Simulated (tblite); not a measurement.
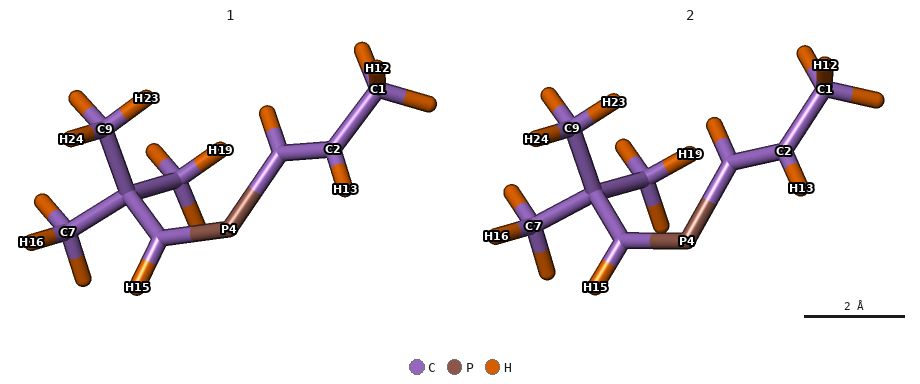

Two geometries of C₈H₁₅P, drawn at one scale. One is the start of a relaxation, the other its converged end. A stick model, seen from a free direction.

Method: GFN2-xTB geometry optimisation, gas phase in tblite 0.8.0. 

Which geometry has the lower energy?

Answer. Structure 2 is the relaxed one. The largest move after the best rigid fit is that of an H atom, 0.43 Å. By element the largest moves are H 0.43 Å, C 0.35 Å, P 0.27 Å. Among the contacts that change: C–P 1.721 → 1.677 Å, C–P 1.841 → 1.811 Å, C–H 1.106 → 1.086 Å, C–C 1.506 → 1.489 Å. Among the angles between lasting bonds that change: C–P–C 122.8° → 108.1°, P–C–H 117.7° → 120.9°, C–C–H 122.5° → 119.4°. Over 57 geometry steps the energy falls by 33.3 kJ/mol.
